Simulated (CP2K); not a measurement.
**AM1 run of AlSiH5 (SMILES [AlH2][SiH3])**

Aim: the energy difference between two shapes of AlSiH5 at AM1, from 2 runs. 

The calculation is run with CP2K 2026.2.

1 further run of the same task is left out (set aside as unsound or not needed).

### Step 1. Starting point

The species is AlSiH5 (7 atoms), meant as a singlet with charge 0. SMILES: `[AlH2][SiH3]`. Geometry: a GFN2-xTB relaxation, a rough one for these elements and not checked as a minimum.

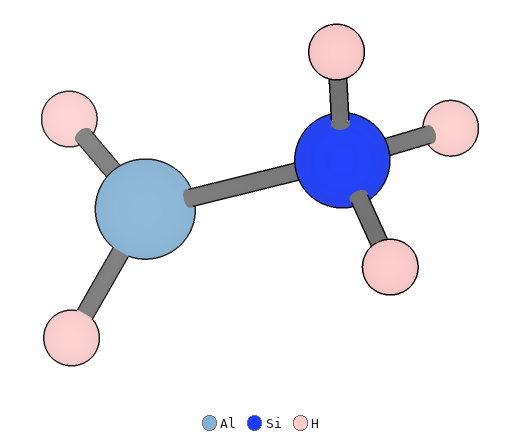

The structure, seen from a chosen angle (aluminium light blue, silicon blue, hydrogen pink).

### Step 2. The energy at AM1

File molecule.xyz:

```xyz
7

Al    -0.349580    -1.337310     0.083620
Si     0.247450     1.004200    -0.068100
H      0.595920    -2.482110     0.583180
H     -1.729510    -1.977090    -0.290380
H      0.160390     1.592070    -1.425390
H     -0.566460     1.921680     0.763430
H      1.641780     1.278570     0.353650
```

File job.inp:

```
&FORCE_EVAL
  METHOD Quickstep
  &DFT
    &QS
      METHOD AM1
      EPS_DEFAULT 1.0E-10
      &SE
        &COULOMB
          CUTOFF [angstrom] 50
          RC_RANGE [angstrom] 0
        &END
        &EXCHANGE
          CUTOFF [angstrom] 50
          RC_RANGE [angstrom] 0
        &END
      &END
    &END
    &POISSON
      PERIODIC NONE
      POISSON_SOLVER ANALYTIC
    &END
    ! SCF settings
    &SCF
      SCF_GUESS ATOMIC
      EPS_SCF 1.0E-06
      MAX_SCF 30
      &OT
        MINIMIZER DIIS
        PRECONDITIONER FULL_ALL
      &END
      &OUTER_SCF
        EPS_SCF 1.0E-06
        MAX_SCF 10
      &END
    &END
    &PRINT
      &MOMENTS
        PERIODIC F
        REFERENCE COM
        MAX_MOMENT 1
      &END
      &MO_CUBES
        NLUMO 1
        NHOMO -1
        WRITE_CUBE F
      &END
      &HIRSHFELD OFF
      &END
    &END
  &END
  &SUBSYS
    &CELL
      ABC 13.4 14.4 12.2
      PERIODIC NONE
    &END
    &TOPOLOGY
      COORD_FILE_NAME molecule.xyz
      COORD_FILE_FORMAT XYZ
      &CENTER_COORDINATES
      &END
    &END
  &END
&END
&GLOBAL
  PROJECT job
  RUN_TYPE ENERGY
  PRINT_LEVEL MEDIUM
&END
```

Started as:

```console
$ OMP_NUM_THREADS=1 cp2k.psmp -i job.inp > job.out 2>&1
```

Standard output:

```text
CP2K| version string:                                       CP2K version 2026.2
[...]
 GLOBAL| Method name                                                        CP2K
[...]
 GLOBAL| Run type                                                         ENERGY
[...]
                             - Atoms:                                          7
[...]
                             - Spherical basis functions:                     13
[...]
 Number of electrons:                                                         12
[...]
     1 OT DIIS     0.15E+00    0.0     0.35305458        -5.4064556175 -5.41E+00
[...]
    10 OT DIIS     0.15E+00    0.0     0.00000039        -7.3743939543 -8.43E-11
  *** SCF run converged in    10 steps ***
  Core-core repulsion energy [eV]:                            303.49318813111523
  Core Hamiltonian energy [eV]:                              -264.16030237256894
  Two-electron integral energy [eV]:                         -480.00070071933663
  Electronic energy [eV]:                                    -504.16065273223728
  Total energy [eV]:                                         -200.66746460112205
  Atomic reference energy [eV]:                               201.84872115935494
  Heat of formation [kcal/mol]:                                27.24042552112771
[...]
 SE_DIPOLE| Moment [Debye]          0.03761850      -0.09146164       0.02791635
 SE_DIPOLE| Derivative [a.u.]       0.00000000       0.00000000       0.00000000
 *** WARNING in qs_scf_post_se.F:140 :: Printing of MO cube files not ***
 *** implemented for Semi-Empirical method.                           ***
 ENERGY| Total FORCE_EVAL ( QS ) energy [hartree]             -7.374393954343978
[...]
```

It took 0.62 s on 1 thread of Arm Neoverse V1, shared host.

### Step 3. The distorted shape, same level

File molecule.xyz:

```xyz
7

Al    -0.372590    -1.315126     0.109743
Si     0.262199     0.985472    -0.108158
H      0.606421    -2.505048     0.592349
H     -1.753968    -1.985213    -0.265465
H      0.154609     1.580956    -1.435322
H     -0.571500     1.914689     0.794073
H      1.648298     1.292053     0.369284
```

File mol.inp:

```
&FORCE_EVAL
 METHOD QS
 &DFT
  # Quickstep
  &QS
   METHOD AM1
   EPS_DEFAULT 1.0E-10
   &SE
    &COULOMB
     CUTOFF [angstrom] 50
     RC_RANGE [angstrom] 0
    &END COULOMB
    &EXCHANGE
     CUTOFF [angstrom] 50
     RC_RANGE [angstrom] 0
    &END EXCHANGE
   &END SE
  &END QS
  # cluster boundary conditions
  &POISSON
   PERIODIC NONE
   POISSON_SOLVER ANALYTIC
  &END POISSON
  # self-consistent field
  &SCF
   SCF_GUESS ATOMIC
   EPS_SCF 1.0E-06
   MAX_SCF 30
   &OT
    MINIMIZER DIIS
    PRECONDITIONER FULL_ALL
   &END OT
   &OUTER_SCF
    EPS_SCF 1.0E-06
    MAX_SCF 10
   &END OUTER_SCF
  &END SCF
  # extra output
  &PRINT
   &MOMENTS
    PERIODIC F
    REFERENCE COM
    MAX_MOMENT 1
   &END MOMENTS
   &MO_CUBES
    NLUMO 1
    NHOMO -1
    WRITE_CUBE F
   &END MO_CUBES
   &HIRSHFELD OFF
   &END HIRSHFELD
  &END PRINT
 &END DFT
 &SUBSYS
  # box in angstrom
  &CELL
   ABC 13.4 14.4 12.2
   PERIODIC NONE
  &END CELL
  &TOPOLOGY
   COORD_FILE_NAME molecule.xyz
   COORD_FILE_FORMAT XYZ
   &CENTER_COORDINATES
   &END CENTER_COORDINATES
  &END TOPOLOGY
 &END SUBSYS
&END FORCE_EVAL
&GLOBAL
 PROJECT mol
 RUN_TYPE ENERGY
 PRINT_LEVEL MEDIUM
&END GLOBAL
```

Started as:

```console
$ OMP_NUM_THREADS=1 cp2k.psmp -i mol.inp > mol.out 2>&1
```

Standard output:

```text
CP2K| version string:                                       CP2K version 2026.2
[...]
 GLOBAL| Method name                                                        CP2K
[...]
 GLOBAL| Run type                                                         ENERGY
[...]
                             - Atoms:                                          7
[...]
                             - Spherical basis functions:                     13
[...]
 Number of electrons:                                                         12
[...]
     1 OT DIIS     0.15E+00    0.0     0.34566089        -5.4237481738 -5.42E+00
[...]
    10 OT DIIS     0.15E+00    0.0     0.00000039        -7.3682617757 -1.39E-10
  *** SCF run converged in    10 steps ***
  Core-core repulsion energy [eV]:                            302.30830555086038
  Core Hamiltonian energy [eV]:                              -264.13540418529504
  Two-electron integral energy [eV]:                         -477.34700180073071
  Electronic energy [eV]:                                    -502.80890508566034
  Total energy [eV]:                                         -200.50059953480005
  Atomic reference energy [eV]:                               201.84872115935494
  Heat of formation [kcal/mol]:                                31.08842566939601
[...]
 SE_DIPOLE| Moment [Debye]          0.05763155      -0.16532335      -0.02007675
 SE_DIPOLE| Derivative [a.u.]       0.00000000       0.00000000       0.00000000
 *** WARNING in qs_scf_post_se.F:140 :: Printing of MO cube files not ***
 *** implemented for Semi-Empirical method.                           ***
 ENERGY| Total FORCE_EVAL ( QS ) energy [hartree]             -7.368261775723381
[...]
```

Wall time 0.54 s (1 thread of Arm Neoverse V1, shared host).

### Step 4. Results

At AM1:

| quantity | value |
| --- | --- |
| first shape: total energy | -7.37439 Eh |
| first shape: dipole moment | 0.10 D |
| first shape: heat of formation | 27.2 kcal/mol |
| distorted shape: total energy | -7.36826 Eh |
| distorted shape: dipole moment | 0.18 D |
| distorted shape: heat of formation | 31.1 kcal/mol |
| energy change with the atoms displaced | 0.167 eV |

What this shows: With the atoms displaced the energy rises by 0.17 eV (16.1 kJ/mol). The first shape isn't relaxed at this level, so the change isn't measured from a minimum.
